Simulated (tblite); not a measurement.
**Geometry relaxation of C$_{3}$H$_{7}$NSi (part 1 of 4)**

- system: C$_{3}$H$_{7}$NSi, SMILES C=N[SiH]1CC1
- method: GFN2-xTB geometry optimisation, gas phase (tblite 0.8.0)

It belongs to a series of runs on one base structure; here: H on Si replaced by N=CH2.

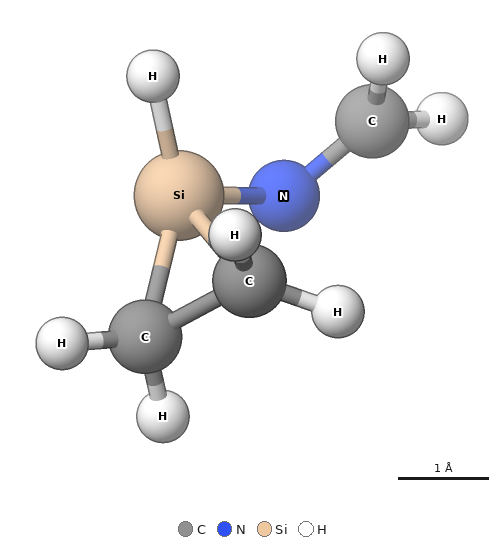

**Figure 1.** The structure as given in the input (ball-and-stick view, seen at a tilt).

Input file
```
{"job": {"kind": "relax", "xc": "GFN2-xTB", "basis": "xTB"}, "charge": 0, "multiplicity": 1}
C      2.159100    -0.683700     0.260500
N      1.072300    -1.184300    -0.244800
Si    -0.052100    -0.085500    -0.908300
C     -1.764100    -0.162400    -0.309900
C     -0.971200     0.713500     0.593700
H      2.388800     0.397500     0.284700
H      2.905700    -1.348900     0.701100
H      0.547600     1.088100    -1.590000
H     -2.071700    -1.134600     0.091200
H     -2.528700     0.285100    -0.919200
H     -0.620600     0.332000     1.530900
H     -1.064000     1.782600     0.484100
```

The first line tells a small driver script what to run in tblite; the rest is the geometry in Å.

Run on 1 CPU thread, shared host.

Launched with:
```bash
OMP_NUM_THREADS=1 python <driver script> task.json out
```

What the program printed
```
step      E/eV     max force
  0    -395.35046    2.872
  1    -395.48325    2.170
  2    -395.54220    0.656
  3    -395.58649    0.581
  4    -395.62588    0.756
  5    -395.66271    0.896
  6    -395.71005    0.827
  7    -395.74762    0.646
  8    -395.78182    0.458
  9    -395.80657    0.402
 10    -395.83151    0.412
 11    -395.86098    0.474
 12    -395.88867    0.411
 13    -395.90532    0.346
 14    -395.91617    0.282
 15    -395.92929    0.414
 16    -395.94367    0.437
 17    -395.95604    0.374
 18    -395.96403    0.267
 19    -395.96886    0.197
 20    -395.97346    0.270
 21    -395.97995    0.280
 22    -395.98708    0.273
 23    -395.99278    0.242
 24    -395.99811    0.304
 25    -396.00451    0.274
 26    -396.01805    0.384
 27    -396.03359    0.486
 28    -396.05363    0.501
 29    -396.07460    0.463
 30    -396.09506    0.368
 31    -396.10881    0.455
 32    -396.11880    1.217
 33    -396.13837    0.394
 34    -396.15606    0.383
 35    -396.16945    0.444
 36    -396.18009    0.348
 37    -396.19088    0.335
 38    -396.20352    0.314
 39    -396.21144    0.189
 40    -396.21788    0.254
 41    -396.22404    0.221
 42    -396.23164    0.212
 43    -396.23722    0.264
 44    -396.24262    0.244
 45    -396.24616    0.212
 46    -396.24802    0.113
 47    -396.24940    0.133
 48    -396.25155    0.140
 49    -396.25434    0.153
 50    -396.25633    0.136
 51    -396.25691    0.056
 52    -396.25725    0.043
 53    -396.25743    0.034
 54    -396.25763    0.031
 55    -396.25779    0.029
 56    -396.25793    0.024
 57    -396.25799    0.018
 58    -396.25804    0.018
 59    -396.25808    0.018
 60    -396.25811    0.015
 61    -396.25813    0.013
 62    -396.25814    0.010
 63    -396.25815    0.010
 64    -396.25818    0.017
 65    -396.25820    0.021
 66    -396.25824    0.018
 67    -396.25827    0.016
 68    -396.25829    0.015
 69    -396.25832    0.016
 70    -396.25834    0.020
 71    -396.25836    0.014
 72    -396.25837    0.008
```

Trajectory as extended XYZ (Å, eV, eV/Å), 66 of the 73 frames kept, from step=0 to step=72
```
12
Properties=species:S:1:pos:R:3:forces:R:3 step=0 energy=-395.35046
C     2.1591   -0.6837    0.2605   -1.2470  -0.8710  -0.6440
N     1.0723   -1.1843   -0.2448    2.5130   0.6870   1.2100
Si   -0.0521   -0.0855   -0.9083    1.4100   1.3160  -0.6500
C    -1.7641   -0.1624   -0.3099   -1.7870  -1.0250   0.1880
C    -0.9712    0.7135    0.5937    0.8500   0.2690  -0.4720
H     2.3888    0.3975    0.2847    0.0030  -0.5720  -0.1200
H     2.9057   -1.3489    0.7011   -0.3210   0.1230  -0.1520
H     0.5476    1.0881   -1.5900   -0.3700  -0.5050  -0.1270
H    -2.0717   -1.1346    0.0912   -0.0220   0.4580  -0.0780
H    -2.5287    0.2851   -0.9192   -0.2240   0.1210   0.0880
H    -0.6206    0.3320    1.5309   -0.4360   0.1140   0.3530
H    -1.0640    1.7826    0.4841   -0.3690  -0.1140   0.4040
12
Properties=species:S:1:pos:R:3:forces:R:3 step=1 energy=-395.48325
C     2.1413   -0.6962    0.2513    1.9000   0.6210   0.8450
N     1.1082   -1.1744   -0.2275   -0.9990  -0.4790  -0.5950
Si   -0.0319   -0.0667   -0.9176    0.0940   0.5480   0.3670
C    -1.7896   -0.1771   -0.3073    0.2020   0.0630  -0.0230
C    -0.9591    0.7174    0.5870    0.6640  -0.3400  -0.7180
H     2.3888    0.3893    0.2830    0.0450  -0.5250  -0.0930
H     2.9011   -1.3472    0.6989   -0.2640   0.0770  -0.0910
H     0.5423    1.0809   -1.5918   -0.0890  -0.1020  -0.4110
H    -2.0720   -1.1281    0.0901   -0.2690  -0.2200   0.1900
H    -2.5319    0.2868   -0.9180   -0.4010   0.1520  -0.0450
H    -0.6269    0.3336    1.5359   -0.4540   0.1680   0.1950
H    -1.0692    1.7810    0.4899   -0.4290   0.0380   0.3770
12
Properties=species:S:1:pos:R:3:forces:R:3 step=2 energy=-395.54220
C     2.1591   -0.6920    0.2589    0.0980  -0.0460  -0.0130
N     1.1055   -1.1776   -0.2302    0.2800   0.1800  -0.0160
Si   -0.0258   -0.0556   -0.9156   -0.0280   0.1910   0.4660
C    -1.7937   -0.1800   -0.3069    0.3500   0.2010  -0.2000
C    -0.9482    0.7144    0.5769    0.5090  -0.1900  -0.3680
H     2.3894    0.3811    0.2815    0.1570  -0.2170  -0.0600
H     2.8969   -1.3458    0.6973    0.0750  -0.1640   0.1010
H     0.5399    1.0779   -1.5971    0.0000   0.0750  -0.5300
H    -2.0752   -1.1290    0.0921   -0.2650  -0.2490   0.1940
H    -2.5374    0.2890   -0.9182   -0.3150   0.0890   0.0320
H    -0.6337    0.3360    1.5395   -0.4560   0.1880   0.0500
H    -1.0756    1.7810    0.4958   -0.4050  -0.0600   0.3420
12
Properties=species:S:1:pos:R:3:forces:R:3 step=3 energy=-395.58649
C     2.1701   -0.6917    0.2623   -0.3500  -0.2530  -0.2260
N     1.1134   -1.1749   -0.2302    0.3500   0.2530  -0.0080
Si   -0.0203   -0.0428   -0.9061    0.1840  -0.0810   0.2200
C    -1.7920   -0.1794   -0.3103    0.0700  -0.0880  -0.2640
C    -0.9300    0.7092    0.5625    0.1920   0.2630   0.2300
H     2.3929    0.3708    0.2792    0.2700   0.1050  -0.0220
H     2.8952   -1.3481    0.6981    0.2720  -0.3040   0.2140
H     0.5379    1.0768   -1.6111    0.0320   0.1080  -0.5700
H    -2.0825   -1.1339    0.0970   -0.1490   0.0540   0.0530
H    -2.5475    0.2924   -0.9176   -0.1220  -0.0060   0.1540
H    -0.6478    0.3414    1.5433   -0.4130   0.1600  -0.0580
H    -1.0882    1.7797    0.5069   -0.3370  -0.2110   0.2790
12
Properties=species:S:1:pos:R:3:forces:R:3 step=4 energy=-395.62588
C     2.1807   -0.6945    0.2643   -0.4240  -0.3590  -0.2620
N     1.1235   -1.1696   -0.2327    0.3490   0.1430  -0.0150
Si   -0.0091   -0.0303   -0.8937    0.2080  -0.1360  -0.1420
C    -1.7914   -0.1828   -0.3184    0.1210  -0.1020  -0.1640
C    -0.9078    0.7103    0.5530   -0.3960   0.3520   0.5390
H     2.4017    0.3620    0.2764    0.3570   0.2890   0.0190
H     2.8981   -1.3558    0.7026    0.3060  -0.3170   0.2290
H     0.5360    1.0768   -1.6365    0.0140   0.0260  -0.5250
H    -2.0926   -1.1362    0.1025   -0.0470   0.2490  -0.0520
H    -2.5599    0.2956   -0.9137    0.0560  -0.0810   0.2160
H    -0.6704    0.3500    1.5463   -0.2840   0.0710  -0.0170
H    -1.1077    1.7739    0.5238   -0.2610  -0.1330   0.1750
12
Properties=species:S:1:pos:R:3:forces:R:3 step=6 energy=-395.71005
C     2.2019   -0.7117    0.2640    0.3420   0.0150   0.0800
N     1.1504   -1.1607   -0.2458   -0.0470  -0.1260  -0.1530
Si    0.0201   -0.0063   -0.8801   -0.0740   0.2000  -0.2910
C    -1.7758   -0.1898   -0.3398    0.0410   0.0430   0.1580
C    -0.8963    0.7238    0.5580   -0.8090  -0.0550   0.1640
H     2.4416    0.3547    0.2724    0.3340  -0.0960   0.0860
H     2.9164   -1.3863    0.7222   -0.0190  -0.0350   0.0040
H     0.5313    1.0739   -1.7178   -0.0980  -0.2630  -0.2190
H    -2.1144   -1.1260    0.1100    0.1840   0.3410  -0.1740
H    -2.5793    0.2969   -0.8935    0.3440  -0.1300   0.1410
H    -0.7307    0.3686    1.5572   -0.0030  -0.1680   0.2440
H    -1.1639    1.7620    0.5672   -0.1950   0.2740  -0.0390
12
Properties=species:S:1:pos:R:3:forces:R:3 step=7 energy=-395.74762
C     2.2167   -0.7214    0.2637    0.4980   0.1410   0.1460
N     1.1653   -1.1571   -0.2553   -0.1580  -0.0330  -0.1600
Si    0.0325    0.0093   -0.8784   -0.1900   0.2780  -0.0990
C    -1.7660   -0.1918   -0.3480   -0.0100   0.1420   0.2490
C    -0.9084    0.7299    0.5650   -0.6260  -0.1590  -0.0120
H     2.4701    0.3494    0.2723    0.2900  -0.2950   0.1080
H     2.9265   -1.4036    0.7330   -0.1520   0.0750  -0.1050
H     0.5271    1.0672   -1.7653   -0.1400  -0.3430  -0.0630
H    -2.1216   -1.1135    0.1101    0.2430   0.1660  -0.1420
H    -2.5814    0.2945   -0.8798    0.3350  -0.0650  -0.0170
H    -0.7622    0.3746    1.5678    0.0750  -0.2150   0.2140
H    -1.1975    1.7617    0.5888   -0.1650   0.3080  -0.1190
12
Properties=species:S:1:pos:R:3:forces:R:3 step=8 energy=-395.78182
C     2.2335   -0.7295    0.2634    0.3750   0.1570   0.0840
N     1.1788   -1.1517   -0.2654   -0.1400   0.1670  -0.0840
Si    0.0399    0.0265   -0.8777   -0.2170   0.2520   0.1630
C    -1.7574   -0.1906   -0.3512   -0.0390   0.1770   0.2390
C    -0.9314    0.7341    0.5737   -0.2540  -0.1030  -0.0620
H     2.5020    0.3403    0.2747    0.2500  -0.3670   0.1120
H     2.9340   -1.4187    0.7413   -0.2020   0.0970  -0.1650
H     0.5209    1.0551   -1.8095   -0.1640  -0.3500   0.0460
H    -2.1230   -1.0995    0.1074    0.2330  -0.1080  -0.0530
H    -2.5765    0.2911   -0.8681    0.1910   0.0550  -0.2170
H    -0.7889    0.3759    1.5800    0.0960  -0.1870   0.0900
H    -1.2306    1.7662    0.6054   -0.1300   0.2080  -0.1520
12
Properties=species:S:1:pos:R:3:forces:R:3 step=9 energy=-395.80657
C     2.2470   -0.7337    0.2624    0.1240   0.0930  -0.0280
N     1.1870   -1.1434   -0.2726   -0.0800   0.3150   0.0120
Si    0.0406    0.0411   -0.8748   -0.1540   0.1600   0.3350
C    -1.7529   -0.1869   -0.3488   -0.0790   0.1160   0.1320
C    -0.9535    0.7368    0.5813    0.0810   0.0490   0.0140
H     2.5286    0.3291    0.2788    0.2410  -0.2670   0.0990
H     2.9361   -1.4275    0.7441   -0.1580   0.0210  -0.1580
H     0.5137    1.0404   -1.8374   -0.1640  -0.2870   0.0720
H    -2.1187   -1.0918    0.1041    0.1800  -0.2990   0.0230
H    -2.5686    0.2897   -0.8646    0.0380   0.1360  -0.3390
H    -0.8038    0.3728    1.5890    0.0720  -0.1070  -0.0340
H    -1.2542    1.7727    0.6125   -0.1020   0.0690  -0.1270
12
Properties=species:S:1:pos:R:3:forces:R:3 step=10 energy=-395.83151
C     2.2614   -0.7366    0.2603   -0.1670  -0.0120  -0.1430
N     1.1940   -1.1288   -0.2789   -0.0090   0.3870   0.1240
Si    0.0390    0.0582   -0.8662   -0.0610   0.0560   0.4040
C    -1.7509   -0.1818   -0.3441   -0.1330   0.0060  -0.0010
C    -0.9741    0.7416    0.5904    0.3100   0.2000   0.1050
H     2.5598    0.3137    0.2848    0.2540  -0.0460   0.0760
H     2.9353   -1.4362    0.7437   -0.0660  -0.1170  -0.1210
H     0.5033    1.0202   -1.8632   -0.1540  -0.1910   0.0680
H    -2.1106   -1.0898    0.1011    0.1180  -0.3720   0.0570
H    -2.5599    0.2909   -0.8680   -0.0670   0.1540  -0.3760
H    -0.8168    0.3676    1.5970    0.0410  -0.0020  -0.1270
H    -1.2792    1.7802    0.6169   -0.0660  -0.0640  -0.0670
12
Properties=species:S:1:pos:R:3:forces:R:3 step=11 energy=-395.86098
C     2.2789   -0.7399    0.2562   -0.4030  -0.1000  -0.2070
N     1.2014   -1.1044   -0.2849    0.0530   0.3650   0.2450
Si    0.0368    0.0821   -0.8482    0.0350  -0.0180   0.3320
C    -1.7514   -0.1762   -0.3383   -0.1560  -0.0980  -0.1140
C    -0.9936    0.7512    0.6029    0.3710   0.2620   0.1340
H     2.6042    0.2937    0.2937    0.2670   0.2120   0.0420
H     2.9327   -1.4497    0.7408    0.0260  -0.2790  -0.0880
H     0.4869    0.9910   -1.8948   -0.1460  -0.0890   0.0770
H    -2.0986   -1.0938    0.0983    0.0520  -0.3130   0.0410
H    -2.5506    0.2953   -0.8792   -0.1030   0.0940  -0.3150
H    -0.8329    0.3616    1.6054    0.0200   0.1230  -0.1680
H    -1.3124    1.7885    0.6220   -0.0160  -0.1590   0.0210
12
Properties=species:S:1:pos:R:3:forces:R:3 step=12 energy=-395.88867
C     2.2951   -0.7432    0.2506   -0.3800  -0.0840  -0.1330
N     1.2071   -1.0737   -0.2875    0.0580   0.2500   0.3210
Si    0.0348    0.1089   -0.8236    0.0860  -0.0360   0.1130
C    -1.7550   -0.1719   -0.3335   -0.0950  -0.1340  -0.1590
C    -1.0080    0.7645    0.6164    0.2230   0.1830   0.0640
H     2.6563    0.2756    0.3038    0.2320   0.3120  -0.0020
H     2.9292   -1.4690    0.7352    0.0450  -0.3610  -0.1040
H     0.4661    0.9574   -1.9263   -0.1430  -0.0130   0.1130
H    -2.0848   -1.1035    0.0958   -0.0090  -0.1350  -0.0150
H    -2.5423    0.3013   -0.8969   -0.0640  -0.0310  -0.1660
H    -0.8494    0.3576    1.6121    0.0170   0.2240  -0.1390
H    -1.3480    1.7954    0.6281    0.0310  -0.1750   0.1080
12
Properties=species:S:1:pos:R:3:forces:R:3 step=13 energy=-395.90532
C     2.3029   -0.7443    0.2468   -0.1050   0.0010   0.0410
N     1.2084   -1.0503   -0.2838   -0.0180   0.1160   0.3020
Si    0.0338    0.1266   -0.8057    0.0530  -0.0440  -0.0630
C    -1.7592   -0.1709   -0.3320    0.0200  -0.1000  -0.1370
C    -1.0134    0.7747    0.6240    0.0130   0.0360  -0.0420
H     2.6936    0.2679    0.3104    0.1540   0.2080  -0.0380
H     2.9258   -1.4868    0.7278   -0.0040  -0.3090  -0.1550
H     0.4494    0.9344   -1.9417   -0.1230   0.0530   0.1040
H    -2.0752   -1.1130    0.0936   -0.0460   0.0320  -0.0660
H    -2.5376    0.3046   -0.9126   -0.0070  -0.1360  -0.0260
H    -0.8580    0.3587    1.6141    0.0270   0.2460  -0.0630
H    -1.3693    1.7976    0.6330    0.0380  -0.1030   0.1450
12
Properties=species:S:1:pos:R:3:forces:R:3 step=14 energy=-395.91617
C     2.3072   -0.7440    0.2465    0.1370   0.0640   0.1620
N     1.2078   -1.0348   -0.2759   -0.0700   0.0290   0.2640
Si    0.0340    0.1363   -0.7960    0.0020  -0.0480  -0.1520
C    -1.7611   -0.1720   -0.3338    0.1020  -0.0450  -0.0810
C    -1.0148    0.7807    0.6264   -0.1460  -0.0740  -0.1120
H     2.7175    0.2666    0.3133    0.0840   0.0480  -0.0560
H     2.9231   -1.5026    0.7201   -0.0520  -0.2030  -0.1890
H     0.4373    0.9223   -1.9482   -0.0960   0.1010   0.0710
H    -2.0709   -1.1186    0.0914   -0.0590   0.1150  -0.0900
H    -2.5357    0.3042   -0.9227    0.0300  -0.1840   0.0460
H    -0.8625    0.3643    1.6140    0.0440   0.2050   0.0090
H    -1.3809    1.7969    0.6388    0.0230  -0.0100   0.1270
12
Properties=species:S:1:pos:R:3:forces:R:3 step=16 energy=-395.94367
C     2.3255   -0.7415    0.2551    0.3770   0.0740   0.2080
N     1.2060   -0.9939   -0.2377   -0.0510  -0.0480   0.1800
Si    0.0360    0.1556   -0.7820   -0.0540  -0.0200  -0.1570
C    -1.7578   -0.1776   -0.3440    0.1230   0.0680   0.0810
C    -1.0276    0.7908    0.6254   -0.2850  -0.1770  -0.1490
H     2.7807    0.2638    0.3158   -0.0350  -0.3290  -0.0610
H     2.9146   -1.5535    0.6897   -0.0780   0.1190  -0.1670
H     0.4027    0.9029   -1.9636   -0.0160   0.1900  -0.0190
H    -2.0662   -1.1242    0.0808   -0.0560   0.1090  -0.0620
H    -2.5306    0.2906   -0.9425    0.0470  -0.1700   0.0720
H    -0.8724    0.3915    1.6151    0.0770   0.0070   0.1060
H    -1.4098    1.7950    0.6620   -0.0490   0.1770  -0.0310
12
Properties=species:S:1:pos:R:3:forces:R:3 step=17 energy=-395.95604
C     2.3390   -0.7404    0.2623    0.2390   0.0080   0.1000
N     1.2062   -0.9733   -0.2126   -0.0130  -0.0120   0.1330
Si    0.0367    0.1634   -0.7794   -0.0180   0.0050  -0.0470
C    -1.7537   -0.1798   -0.3482    0.0460   0.0650   0.1100
C    -1.0413    0.7933    0.6234   -0.1830  -0.0970  -0.0710
H     2.8124    0.2569    0.3156   -0.0250  -0.3690  -0.0530
H     2.9099   -1.5779    0.6711   -0.0130   0.1940  -0.0870
H     0.3851    0.8985   -1.9723    0.0150   0.2070  -0.0370
H    -2.0654   -1.1237    0.0736   -0.0510   0.0170  -0.0080
H    -2.5267    0.2790   -0.9503    0.0120  -0.1080   0.0220
H    -0.8757    0.4061    1.6174    0.0610  -0.0670   0.0570
H    -1.4253    1.7972    0.6732   -0.0700   0.1580  -0.1200
12
Properties=species:S:1:pos:R:3:forces:R:3 step=18 energy=-395.96403
C     2.3498   -0.7405    0.2674    0.0190  -0.0540  -0.0160
N     1.2069   -0.9591   -0.1938    0.0000   0.0290   0.0920
Si    0.0369    0.1685   -0.7783    0.0220   0.0320   0.0510
C    -1.7511   -0.1803   -0.3487   -0.0250   0.0160   0.0770
C    -1.0545    0.7945    0.6227   -0.0370   0.0150   0.0140
H     2.8336    0.2462    0.3149    0.0380  -0.2590  -0.0520
H     2.9072   -1.5904    0.6578    0.0770   0.1360   0.0050
H     0.3737    0.8987   -1.9785    0.0230   0.1950  -0.0130
H    -2.0649   -1.1231    0.0687   -0.0480  -0.0560   0.0390
H    -2.5232    0.2698   -0.9553   -0.0260  -0.0540  -0.0210
H    -0.8764    0.4136    1.6196    0.0240  -0.0760  -0.0190
H    -1.4367    1.8015    0.6775   -0.0680   0.0750  -0.1570
12
Properties=species:S:1:pos:R:3:forces:R:3 step=19 energy=-395.96886
C     2.3571   -0.7417    0.2697   -0.1450  -0.1020  -0.0870
N     1.2072   -0.9491   -0.1817    0.0070   0.0440   0.0700
Si    0.0371    0.1734   -0.7757    0.0330   0.0640   0.0730
C    -1.7504   -0.1801   -0.3470   -0.0530  -0.0320   0.0250
C    -1.0642    0.7962    0.6236    0.0550   0.0860   0.0470
H     2.8494    0.2343    0.3141    0.1010  -0.1070  -0.0600
H     2.9070   -1.5959    0.6501    0.1350   0.0370   0.0690
H     0.3665    0.9007   -1.9835    0.0170   0.1650   0.0450
H    -2.0646   -1.1241    0.0663   -0.0430  -0.0740   0.0620
H    -2.5208    0.2636   -0.9595   -0.0410  -0.0280  -0.0300
H    -0.8769    0.4160    1.6208   -0.0110  -0.0480  -0.0650
H    -1.4462    1.8058    0.6769   -0.0530  -0.0060  -0.1500
12
Properties=species:S:1:pos:R:3:forces:R:3 step=20 energy=-395.97346
C     2.3621   -0.7438    0.2710   -0.2090  -0.1300  -0.1120
N     1.2059   -0.9395   -0.1690   -0.0200   0.0400   0.0340
Si    0.0372    0.1792   -0.7722    0.0240   0.0740   0.0830
C    -1.7510   -0.1804   -0.3445   -0.0550  -0.0700  -0.0260
C    -1.0721    0.7990    0.6246    0.1000   0.1060   0.0420
H     2.8653    0.2214    0.3121    0.1450   0.0360  -0.0770
H     2.9087   -1.5999    0.6436    0.1570  -0.0580   0.1140
H     0.3601    0.9055   -1.9851    0.0140   0.1400   0.0880
H    -2.0646   -1.1268    0.0651   -0.0290  -0.0530   0.0720
H    -2.5192    0.2573   -0.9646   -0.0380  -0.0170  -0.0140
H    -0.8764    0.4172    1.6205   -0.0460  -0.0070  -0.0840
H    -1.4548    1.8100    0.6726   -0.0430  -0.0610  -0.1200
12
Properties=species:S:1:pos:R:3:forces:R:3 step=21 energy=-395.97995
C     2.3686   -0.7489    0.2723   -0.2190  -0.1250  -0.1220
N     1.2025   -0.9247   -0.1493    0.0000   0.0270   0.0040
Si    0.0381    0.1900   -0.7653    0.0040   0.0790   0.0390
C    -1.7519   -0.1824   -0.3420   -0.0300  -0.0850  -0.0660
C    -1.0816    0.8044    0.6252    0.0840   0.0940   0.0120
H     2.8928    0.2023    0.3072    0.1490   0.1410  -0.1100
H     2.9140   -1.6081    0.6355    0.1220  -0.1370   0.1440
H     0.3502    0.9159   -1.9869    0.0100   0.0920   0.1710
H    -2.0661   -1.1314    0.0649    0.0050  -0.0070   0.0760
H    -2.5180    0.2471   -0.9719   -0.0180  -0.0070   0.0150
H    -0.8776    0.4201    1.6189   -0.0810   0.0430  -0.0840
H    -1.4697    1.8149    0.6654   -0.0260  -0.1170  -0.0780
```

The GFN2-xTB geometry optimisation behind this (12 atoms in its input) took 1.5 s of wall time on one thread of Intel Xeon at 2.5 GHz, with a peak memory of 0.18 GiB. The machine was shared with other jobs.
